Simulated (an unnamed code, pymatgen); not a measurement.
## Powder indexing, worked

The list is the powder pattern of one crystalline phase, taken with Cu Kα (mean) X-rays, λ = 1.54184 Å. It contains Cu, S and Na.

Simulated with pymatgen: kinematic powder X-ray diffraction, neutral independent atoms without anomalous dispersion, Lorentz-polarisation factor of an unpolarised beam without monochromator; no thermal factor. Listed are lines of intensity 1 or more between 0° and 65°, the first 28.

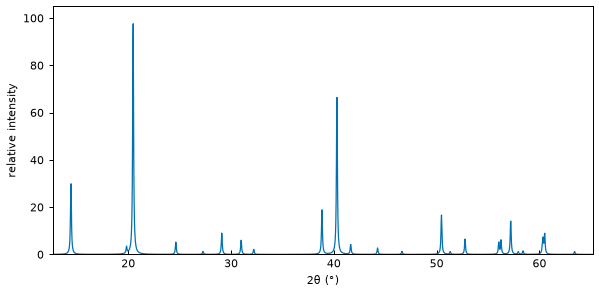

| 2θ (°) | I |
| --- | --- |
| 14.424 | 31.3 |
| 19.831 | 2.9 |
| 20.472 | 100.0 |
| 24.625 | 5.2 |
| 27.269 | 1.3 |
| 29.097 | 9.0 |
| 30.980 | 6.3 |
| 32.206 | 2.2 |
| 38.841 | 19.1 |
| 40.290 | 22.8 |
| 40.300 | 47.3 |
| 41.637 | 4.3 |
| 44.249 | 2.7 |
| 46.624 | 1.3 |
| 50.462 | 14.2 |
| 50.489 | 3.1 |
| 51.316 | 1.1 |
| 52.758 | 6.7 |
| 56.041 | 5.0 |
| 56.257 | 5.9 |
| 57.203 | 14.9 |
| 57.939 | 1.1 |
| 58.403 | 1.5 |
| 60.285 | 2.1 |
| 60.317 | 2.0 |
| 60.356 | 4.3 |
| 60.508 | 8.5 |
| 63.419 | 1.2 |

Q: What are the crystal system, the lattice parameters and the possible space groups?

The lines index on orthorhombic axes, where 1/d² = h²/a² + k²/b² + l²/c². Least squares over the listed lines gives 1/a² = 0.046506, 1/b² = 0.006629 and 1/c² = 0.023374 Å⁻².

```
2θ (°)  1/d² obs  hkl  1/d² calc
14.424   0.02652  020    0.02652
19.831   0.04989  021    0.04989
20.472   0.05313  110    0.05314
24.625   0.07651  111    0.07651
27.269   0.09350  002    0.09350
29.097   0.10617  130    0.10617
30.980   0.12001  022    0.12002
32.206   0.12944  041    0.12945
38.841   0.18602  200    0.18602
40.290   0.19957  042    0.19957
40.300   0.19967  132    0.19967
41.637   0.21254  220    0.21254
44.249   0.23867  060    0.23866
46.624   0.26351  113    0.26351
50.462   0.30574  152    0.30574
50.489   0.30604  222    0.30604
51.316   0.31547  241    0.31547
52.758   0.33216  062    0.33216
56.041   0.37135  170    0.37135
56.257   0.37398  004    0.37399
57.203   0.38560  242    0.38559
57.939   0.39472  171    0.39472
58.403   0.40051  024    0.40051
60.285   0.42428  080    0.42429
60.317   0.42469  260    0.42469
60.356   0.42519  310    0.42518
60.508   0.42713  114    0.42713
63.419   0.46485  172    0.46485
```

Cell: a = 4.6371 Å, b = 12.2818 Å, c = 6.5408 Å; volume 372.5 Å³. The axes may be named in another order, which changes the symbols below.

All indices obey h+k=2n, so the lattice is C-centred (C). Further conditions: h0l: l=2n (conditions on zones mark glide planes, those on rows screw axes). Absences alone leave Cmc2_1, C2cm and Cmcm; intensities must choose among them.

The lines alone don't give the cell's content. In the model, 4 formula units of NaCuS2 fill the cell, 23.3 Å³ a site, density 2.69 g/cm³.

Structure used (NaCuS2, Cmcm (no. 63)):

```
site  atom    x       y       z
  4c    Cu    0  0.9969     3/4
  8f     S  1/2  0.6178  0.9951
  4c    Na    0  0.6821     3/4
```

A made-up structure: cell and coordinates come from a PBEsol relaxation of a made-up starting structure.

Wall times of the underlying runs (NaCuS2), all on 4 threads of Arm Neoverse V2, shared host:

| program | run | level | atoms | k-mesh | cutoff | wall time |
| --- | --- | --- | --- | --- | --- | --- |
| pymatgen | X-ray powder pattern | – | – | – | – | 0.96 s |
| unnamed code | cell relaxation | PBEsol, spin-polarised | 8 | 7×7×5 | 420 eV | 78 s |

[Logs are printed without paths, hosts, clocks, repeated set-up lines and the standing remarks that a program may print on its own settings, such as how far it seeks lower states.]

[A formula made up here can match a known compound.]
